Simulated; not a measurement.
# Quasiparticle gap of WSe2 (2H monolayer), part 2 of 2

Wanted: the fundamental gap of WSe2 (2H monolayer) with a many-body correction, and what it costs.

PBE, then G0W0 on it, plane waves, PAW. Known limits of the many-body steps: not at the basis limit; coarse mesh for a sheet; no spin-orbit coupling.

So far. Step 3 (Bands along the symmetry lines): The gap is indirect, with the least direct gap 0.02 eV higher.

### 4. G0W0 on the 6×6×1 mesh

Now the one-shot GW correction: screening in the RPA, then the self-energy of the levels asked for. This step takes PAW set soft_1 files.

This step: G0W0 on PBE, plane waves, PAW; PAW set soft_1.

input.yaml reads:

```yaml
crystal:
  lattice:
    - [3.2850216568, 0.0, 0.0]
    - [-1.6425108284, 2.8449122068, 0.0]
    - [0.0, 0.0, 29.9]
  atoms:
    - { symbol: W, position: [0.3333333333, 0.6666666667, 0.5] }
    - { symbol: Se, position: [0.6666666667, 0.3333333333, 0.5563468732] }
    - { symbol: Se, position: [0.6666666667, 0.3333333333, 0.4436531268] }
  periodic: [true, true, false]
kpoints:
  mp_grid: { grid: [6, 6, 1] }
hamiltonian:
  xc: pbe
  pseudopotentials: { kind: paw, paw: { folder: soft_1 } }
scf:
  occupations: { method: fixed }
  convergence: { dr2_threshold: 1.0e-10 }
gw:
  n_empty_bands: 454
  ecut_chi: 80.0
  qp_bands: [v2, c2]
  qp_kpoints: band_edges
  screening: { model: contour_deformation }
```

Launch:

```
$ dft run input.yaml --threads 2 --pin off --max-ram 73728MiB --backend cuda --events-out ev --progress --plain --runs-dir out --devices 1 --max-vram 13GiB
```

Numbers of over 12 decimals in the logs are rounded to 6 here.

What it wrote:

```text
GPUs: using 1 of 1 available (devices: 1).
[...]
GPU FFT provider: cuFFT
GPU libraries: cuBLAS 13.8.2, cuFFT 12.4.0, cuSOLVER 12.3.4
Crystal: 3 atoms, lattice volume = 279.433 Å³
Basis set: ecut = 420 eV, 5559 PW (Γ)
Bands: 28, of which v1, the nominal top of the filled ones, is band 23 counted from 1 (22 counted from 0)
Symmetry: 12 space group operations
[...]
k-points: 7 of 36 (time reversal used)
[...]
GPU buffer pool allocated for 115200 grid points (all kernels)
[...]
SCF iter  11: F=-21325.762959 eV  HF=-21325.762959 eV  |F-HF|=1.82e-11  |Δ(HF+E_count)|=  3.64e-11  Δρ=5.53e-8  dr2=1.62e-11  ethr=1.00e-12  ⟨swp⟩=18.3  Hψ=1232  notcnv=0
SCF 1 converged in 11 iterations: F = -21325.762959 eV  dr2 = 1.62e-11
[...]
NSCF: frozen V_eff on 7 k-points
the band table was solved once the SCF had ended and its energy, with any forces and stress, was formed, with the checks that follow a solve (1195 applications of the Hamiltonian). They found nothing against the state; the energy, forces and stress were not computed again (output.eigenvalues in the input reference)
[...]
G₀W₀ screening: q 1/7
[... further progress lines ...]
SCF converged after 11 iterations
Free energy (F): -21325.762959 eV
[...]
Internal energy: -21325.762959 eV  (E = F + TS)
E sigma→0 (E₀):  -21325.762959 eV
Fermi energy:    -5.052813 eV
[...]
--- Band table (eV; the first three rows and the last of 7) ---
  k-point 0: bands = [... 19 lower, -7.3201, -6.2211, -6.2211, -5.4828, -2.0618, -2.0618, -1.9101, -1.9101, ... 1 higher]
  k-point 1: bands = [... 19 lower, -6.9655, -6.8191, -6.3928, -5.6628, -2.9756, -2.5005, -2.3514, -1.4797, ... 1 higher]
  k-point 2: bands = [... 19 lower, -7.6752, -7.0680, -6.3142, -6.2186, -2.9259, -2.7258, -1.8156, -0.8171, ... 1 higher]
  k-point 6: bands = [... 19 lower, -8.7992, -8.3889, -7.4600, -5.0528, -3.3793, -2.2785, -1.5250, -0.0509, ... 1 higher]
--- G₀W₀: contour deformation, 7 samples at zero and on the imaginary axis and 2 off it, 36 q-points, 454 empty bands' worth ---
  eigenvalues of the whole cell's RPA ε∞ on this k-mesh (on a slab, of 1 + 4πα/V) = 1.1807, 4.1269, 4.1269; static W/v taken at q = 0 is 0.450945
  bands read: the sum over 477 bands ends inside a degenerate multiplet in 1 slot, whose members it reads at an even weight; the widest, k=0: bands 477 to 478 (counted from 1) at 1/2 each
  gw.qp_kpoints: band_edges: 7 of 7 stored k-points solved, in 1 pass; an edge of the gap read off the rows below is read off those points alone
    ik  band        ε_KS         Σx   Σc(E_QP)       V_xc       Z   E_QP_lin       E_QP  E_QP is
     0    22     -6.2211   -20.0046     1.2546   -18.4895  0.7318    -6.4833    -6.4815  root
     0    23     -5.4828   -18.0500     0.8330   -16.9343  0.7282    -5.7675    -5.7654  root
     0    24     -2.0618   -13.8297    -3.8125   -18.1792  0.7306    -1.5149    -1.5250  root
     0    25     -2.0618   -13.8297    -3.8125   -18.1792  0.7306    -1.5149    -1.5250  root
     1    22     -6.3928   -17.8338     1.8499   -15.4913  0.7363    -6.8932    -6.8853  root
     1    23     -5.6628   -18.7096     0.9617   -17.4885  0.7246    -5.9242    -5.9223  root
     1    24     -2.9756   -12.6278    -3.5371   -16.5890  0.7358    -2.5459    -2.5516  root
     1    25     -2.5005   -13.6208    -3.8764   -18.0500  0.7397    -1.9381    -1.9479  root
     2    22     -6.3142   -18.3001     1.2773   -16.7285  0.7177    -6.6114    -6.6085  root
     2    23     -6.2186   -18.9890     1.6913   -16.9267  0.7300    -6.5939    -6.5896  root
     2    24     -2.9259   -13.5158    -3.8170   -17.7895  0.7269    -2.4625    -2.4693  root
     2    25     -2.7258   -15.3187    -3.9330   -19.7793  0.7186    -2.1885    -2.1983  root
     3    22     -6.0725   -17.6576     1.3398   -15.9282  0.7300    -6.4669    -6.4621  root
     3    23     -5.9243   -18.3366     1.6743   -16.2491  0.7380    -6.3427    -6.3376  root
     3    24     -2.5718   -16.5344    -4.3497   -21.4662  0.7084    -1.9769    -1.9898  root
     3    25     -2.2496   -14.9511    -4.3885   -19.8436  0.7048    -1.7341    -1.7456  root
     4    22     -6.3934   -18.1987     1.9874   -15.7160  0.7344    -6.8967    -6.8887  root
     4    23     -5.8530   -19.3662     1.1298   -17.9931  0.7212    -6.0980    -6.0963  root
     4    24     -3.4014   -12.9987    -3.4229   -16.8402  0.7373    -2.9779    -2.9829  root
     4    25     -2.5766   -14.6202    -4.0634   -19.1898  0.7173    -2.0609    -2.0704  root
     5    22     -7.0947   -18.7035     2.2530   -15.9689  0.7184    -7.5854    -7.5762  root
     5    23     -5.5697   -18.4335     0.9145   -17.2455  0.7282    -5.8451    -5.8431  root
     5    24     -2.8719   -14.6713    -3.7662   -18.9123  0.7230    -2.3897    -2.3971  root
     5    25     -2.2041   -15.8467    -4.5761   -20.9816  0.7023    -1.6310    -1.6454  root
     6    22     -7.4600   -19.4168     2.3943   -16.5794  0.7057    -7.9120    -7.9031  root
     6    23     -5.0528   -18.4721     0.4424   -17.8068  0.7296    -5.2768    -5.2757  root
     6    24     -3.3793   -15.5661    -3.6362   -19.7196  0.7253    -2.8542    -2.8620  root
     6    25     -2.2785   -12.5583    -3.9908   -17.0468  0.7349    -1.7725    -1.7808  root
```

Wall time 14 s (1 × NVIDIA H100 80GB HBM3 (shared by 6 runs) with 2 threads of AMD EPYC 7R13 (Zen 3), shared host); peak memory 1.7 GiB; 17 s of CPU time.

Numbers from this step:

| Quantity | Value |
| --- | --- |
| bands summed | 477 |
| plane waves in the screening matrix | 493 |
| q-points in the mesh | 36 |
| G0W0 gap on the mesh | 2.293 eV |
| k of the valence top | 0.3333, 0.3333, 0 |
| k of the conduction bottom | 0.1667, 0.1667, 0 |
| starting gap on the mesh | 1.651 eV |
| Z at the valence top | 0.7296 |
| Z at the conduction bottom | 0.7373 |
| least direct G0W0 gap on the computed points | 2.414 eV |

The gap on the mesh goes from 1.65 eV to 2.29 eV, a correction of +0.64 eV. Between the two edge states, bare exchange in place of the xc potential would open the gap by 4.51 eV, and correlation takes back 3.87 eV.

Limits: finite bands, cutoff and mesh; coarse mesh for a sheet; no spin-orbit coupling. v1 is the top filled band, c1 the lowest empty one. The levels before and after the correction (eV, zero at the valence-band top of each column):

```tsv
	conduction bottom	valence top
Kohn-Sham	1.65	0.00
G0W0	2.29	0.00
```

```tsv
	level	occupation	energy (eV)
Kohn-Sham	(0.167 0.167 0) v2	2	-1.341
Kohn-Sham	(0.167 0.167 0) v1	2	-0.800
Kohn-Sham	(0.167 0.167 0) c1	0	1.651
Kohn-Sham	(0.167 0.167 0) c2	0	2.476
Kohn-Sham	(0.333 0.333 0) v2	2	-2.407
Kohn-Sham	(0.333 0.333 0) v1	2	0.000
Kohn-Sham	(0.333 0.333 0) c1	0	1.674
Kohn-Sham	(0.333 0.333 0) c2	0	2.774
G0W0	(0.167 0.167 0) v2	2	-1.613
G0W0	(0.167 0.167 0) v1	2	-0.821
G0W0	(0.167 0.167 0) c1	0	2.293
G0W0	(0.167 0.167 0) c2	0	3.205
G0W0	(0.333 0.333 0) v2	2	-2.627
G0W0	(0.333 0.333 0) v1	2	0.000
G0W0	(0.333 0.333 0) c1	0	2.414
G0W0	(0.333 0.333 0) c2	0	3.495
```

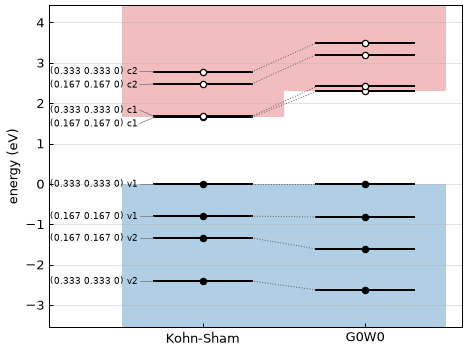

Levels before and after the correction. Shaded: valence and conduction bands. Filled marks are occupied levels, open marks empty ones.

The parts of the quasiparticle energy at the two band edges (eV; QP = start + Σx + Σc − Vxc):

```tsv
run	edge	start	Σx	Σc	Vxc	Z	QP
G0W0	valence top	-5.05	-18.47	0.44	-17.81	0.73	-5.28
G0W0	conduction bottom	-3.40	-13.00	-3.42	-16.84	0.74	-2.98
```

### 5. Spin-orbit coupling

The many-body steps leave out spin-orbit coupling, so its effect is taken from a two-component run, with twice the bands.

This step: DFT, PBE with spin-orbit coupling, plane waves, PAW; PAW set soft_1.

input.yaml reads:

```yaml
crystal:
  lattice:
    - [3.2850216568, 0.0, 0.0]
    - [-1.6425108284, 2.8449122068, 0.0]
    - [0.0, 0.0, 29.9]
  atoms:
    - { symbol: W, position: [0.3333333333, 0.6666666667, 0.5] }
    - { symbol: Se, position: [0.6666666667, 0.3333333333, 0.5563468732] }
    - { symbol: Se, position: [0.6666666667, 0.3333333333, 0.4436531268] }
  periodic: [true, true, false]
kpoints:
  mp_grid: { grid: [6, 6, 1] }
  band_path:
    path:
      - [0.0, 0.0, 0.0]
      - [0.5, 0.0, 0.0]
      - [0.3333333333, 0.3333333333, 0.0]
      - [0.1666666667, 0.1666666667, 0.0]
    npoints: 1
hamiltonian:
  xc: pbe
  pseudopotentials: { kind: paw_fr, paw: { folder: soft_1 } }
scf:
  occupations: { method: fixed }
  n_extra_bands: 10
magnetization:
  noncollinear: true
  spin_orbit: true
output:
  eigenvalues: true
  forces: true
  stress: true
```

What it wrote:

```text
[...]
GPUs: using 1 of 1 available (devices: 1).
[...]
non-collinear run that drives no moment, with spin-orbit: no starting moment large enough to seed its density (crystal.atoms[].spin), no starting occupations that ask for one, no magnetisation constraint and no magnetic field, so the semilocal B_xc is pinned to zero
[...]
GPU FFT provider: cuFFT
GPU libraries: cuBLAS 13.8.2, cuFFT 12.4.0, cuSOLVER 12.3.4
Crystal: 3 atoms, lattice volume = 279.433 Å³
Basis set: ecut = 420 eV, 5559 PW (Γ), exchange–correlation on 48×48×400 points (8 copies of the dense FFT grid, shifted against one another)
Bands: 56, of which v1, the nominal top of the filled ones, is band 46 counted from 1 (45 counted from 0)
Symmetry: 12 space group operations + 12 with time reversal
[...]
k-points: 7 of 36 (time reversal used)
Projection manifold: j_resolved (fully-relativistic pseudo-atomic orbitals)
[...]
GPU buffer pool allocated for 115200 grid points (all kernels)
[...]
SCF iter   1: F=—  HF=-21351.028292 eV  |F-HF|=—  |Δ(HF+E_count)|=         —  Δρ=1.64e-2  dr2=1.11e0  dr2_m=0.00e0 (ungated)  ethr=2.44e-3  |M|=0.00e0 ∫|m|=0.00e0 μB  |m|>n=0.0e0 m-floor=0.0e0 τ_xc=0.0e0  β_m=0.30  ⟨swp⟩=2.0  Hψ=2440  notcnv=0  defer=37
[...]
spin=Noncollinear: Resta preconditioning applied to the charge; magnetization (m_x, m_y, m_z) channels mix plain (no charge-response kernel on spin).
SCF iter   2: F=—  HF=-21350.822825 eV  |F-HF|=—  |Δ(HF+E_count)|=   2.05e-1  Δρ=1.09e-2  dr2=3.31e-1  dr2_m=0.00e0 (ungated)  ethr=2.41e-3  |M|=0.00e0 ∫|m|=0.00e0 μB  |m|>n=0.0e0 m-floor=0.0e0 τ_xc=0.0e0  β_m=0.48  ⟨swp⟩=3.0  Hψ=573  notcnv=0  defer=38
[...]
SCF iter  10: F=-21350.710571 eV  HF=-21350.710571 eV  |F-HF|=9.74e-9  |Δ(HF+E_count)|=   8.52e-8  Δρ=6.92e-7  dr2=4.40e-9  dr2_m=0.00e0 (ungated)  ethr=2.17e-10  |M|=0.00e0 ∫|m|=0.00e0 μB  |m|>n=0.0e0 m-floor=0.0e0 τ_xc=0.0e0  ⟨swp⟩=27.4  Hψ=3445  notcnv=0
SCF 1 converged in 10 iterations: F = -21350.710571 eV  dr2 = 4.40e-9
[...]
SCF converged after 10 iterations
Magnetization: |M| = 0.0000 μB,  M = (+0.0000, +0.0000, +0.0000) μB
Absolute magnetization: 0.0000 μB (∫|m|)
  site 0: m = (+0.0000, +0.0000, +0.0000) μB, |m| = 0.0000 μB  (R = 1.05 Å)
  site 1: m = (+0.0000, +0.0000, +0.0000) μB, |m| = 0.0000 μB  (R = 1.05 Å)
  site 2: m = (+0.0000, +0.0000, +0.0000) μB, |m| = 0.0000 μB  (R = 1.05 Å)
Free energy (F): -21350.710571 eV
[...]
Internal energy: -21350.710571 eV  (E = F + TS)
E sigma→0 (E₀):  -21350.710571 eV
Fermi energy:    -4.808480 eV
[...]
--- Forces (eV/Å), atoms counted from 1 ---
  atom   1  W      0.00000000     0.00000000     0.00000000
  atom   2  Se    -0.00000000     0.00000000     0.12699920
  atom   3  Se    -0.00000000     0.00000000    -0.12699920
  max |Σ_I F_I| component: 2.31e-18 eV/Å
--- 2D stress c σ (N/m, compression-positive) ---
        1.826261      -0.000000       0.000000
        0.000000       1.826261       0.000000
        0.000000       0.000000       0.000000
  P = ½ c Tr σ = 1.8263 N/m
--- Band table (eV; the first three rows and the last of 7) ---
  k-point 0: bands = [... 42 lower, -6.0348, -6.0348, -5.3893, -5.3893, -2.2305, -2.2305, -1.9821 (-1.9821°), -1.9821 (-1.9821°), ... 6 higher]
  k-point 1: bands = [... 42 lower, -6.3701, -6.3701, -5.6082, -5.6082, -2.9823, -2.9823, -2.4843, -2.4843, ... 6 higher]
  k-point 2: bands = [... 42 lower, -6.3962, -6.3962, -6.0881, -6.0881, -2.9918, -2.9918, -2.6605, -2.6605, ... 6 higher]
  k-point 6: bands = [... 42 lower, -7.5088, -7.4309, -5.2633, -4.8085, -3.4252, -3.3799, -2.2545, -2.2518, ... 6 higher]
  ° read free of the cell's end (the report's vacuum.weakly_bound_levels)
```

Wall time 5.9 s (1 × NVIDIA H100 80GB HBM3 (shared by 6 runs) with 2 threads); peak memory 1.1 GiB.

This step gave:

* gap: 1.312 eV
* valence top at: K
* conduction bottom at: k = (0.167, 0.167, 0.000)
* least direct gap: 1.383 eV
* cell height: 29.9 Å
* thickness between outer atoms: 3.370 Å
* ionisation potential (top face): 4.808 eV
* electron affinity (top face): 3.496 eV

The gap stands −0.34 eV against PBE.

With spin-orbit coupling the PBE gap goes from 1.651 eV to 1.312 eV, a change of −0.339 eV, read at the same corners and edge points and on the mesh. Added to the G0W0 gap, 2.293 eV, it gives 1.954 eV.

### 6. Results

```json
{
  "PBE gap": "1.65 eV, indirect (only 22 meV under the direct gap)",
  "G0W0 gap on the mesh": "2.29 eV, from k = (0.333, 0.333, 0.000) to k = (0.167, 0.167, 0.000)",
  "with the spin-orbit change": "1.95 eV",
  "GW settings": "6×6×1 mesh, 454 empty bands, screening to 80 eV, PAW set soft_1 files",
  "known limits": "not at the basis limit; coarse mesh for a sheet"
}
```

**Reading.** The correction moves the gap on the mesh from 1.65 eV to 2.29 eV (+0.64 eV): the valence edge shifts by −0.22 eV and the conduction edge by +0.42 eV on the run's own scale; in a sheet such absolute shifts are far from their band limit. Z is 0.73 and 0.74 at the edges, as usual for well-defined quasiparticles. The GW step took 14 s, about 3.1 times the 4.4 s of the PBE step. The run is at finite bands, cutoff and mesh; with a second rung (208 bands and 44 eV gave 2.26 eV, 477 bands and 80 eV 2.29 eV), a line in one over the bands estimates the limit at 2.32 eV on this mesh. Against experiment, by G0W0@PBE with the spin-orbit change: the gap of 1.95 eV lies −0.61 eV from the measured 2.56 eV (indirect, 4 K, encapsulated, 2019); the gap of 1.95 eV lies −0.12 eV from the measured 2.07 ± 0.02 eV (electronic, 5 K, on epitaxial graphene on SiC, 2017); the direct gap of 2.12 eV lies +0.42 eV from the measured 1.7 eV (exciton, 180 K, on SiO2/Si, 2022); the direct gap of 2.12 eV lies +0.45 eV from the measured 1.67 eV (exciton, 300 K, suspended, 2024); the gap of 1.95 eV lies +0.12 eV from the measured 1.83 ± 0.05 eV (electronic, 300 K, on epitaxial graphene on 6H-SiC(0001), 2015). An exciton line or allowed optical edge lies below the quasiparticle gap by the binding energy; a forbidden edge can push the onset above it. The computed sheet is free-standing; a substrate or cover screens it further and lowers both gap and binding, while the exciton line moves little. The step to the limit would move the fundamental gap by +0.02 eV. The calculation has static nuclei and no excitons; a measured gap holds zero-point and thermal motion, which mostly lowers it. The mesh in the plane is coarse for a sheet; gap and any exciton binding can still move on denser ones.

[Paths, hosts, dates, memory and timing lines, banners, echoed tables and standing remarks are left out of the program output.]

[Logs are printed without paths, hosts, clocks, repeated set-up lines and the standing remarks that a program may print on its own settings, such as how far it seeks lower states.]

[Runs of the session that timed out or met a known fault of the program may be left out.]

[Cells called generated may have been cut or substituted from an entry of the Crystallography Open Database or the Materials Project.]

[Hosts, paths, dates, database ids (printed as entryN), source tags and the programs' standing remarks are cut or masked in the printed files.]
